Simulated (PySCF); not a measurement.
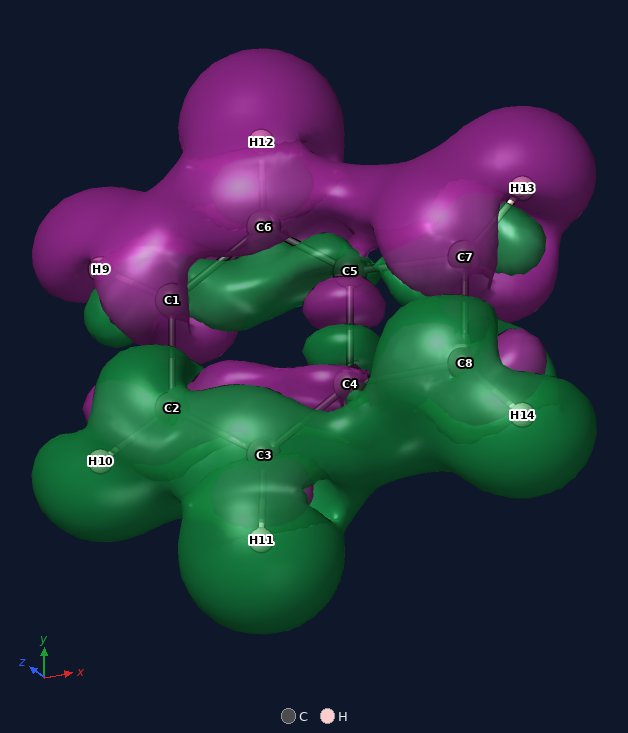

*C$_{8}$H$_{6}$, SMILES `c1ccc2c(c1)C=C2`. Change of the electron density in a uniform field of 0.21 V/Å, surfaces at ±0.001 e/Å³ (green: gain, purple: loss).*

Method: PBE0/cc-pVDZ; geometry: GFN2-xTB; program: PySCF. This is a single-reference result, which may miss multireference character in this system. No frequency check shows the geometry to be a minimum. A basis without diffuse functions makes polarisabilities too small.

**Along which Cartesian direction does the field point?**

Along +y: electrons gather on the −y side, against the field.

**What dipole is induced, and what polarisability does it imply?**

The induced dipole is 0.91 D (along the field); α along this axis, from the fields in both directions, is 89 bohr³ (13.2 Å³).

**Which atoms gain and lose the most charge?**

Electrons gather most on H11 (Hirshfeld charge changes by −0.010 e) and leave C6 most (+0.010 e); 0.079 electrons are displaced in all.

Run time: the PySCF run behind this (14 atoms in its input) took 28 s (wall time) on one thread of Intel Xeon 6975P-C (Granite Rapids). The host was shared with other jobs, which can slow a run.
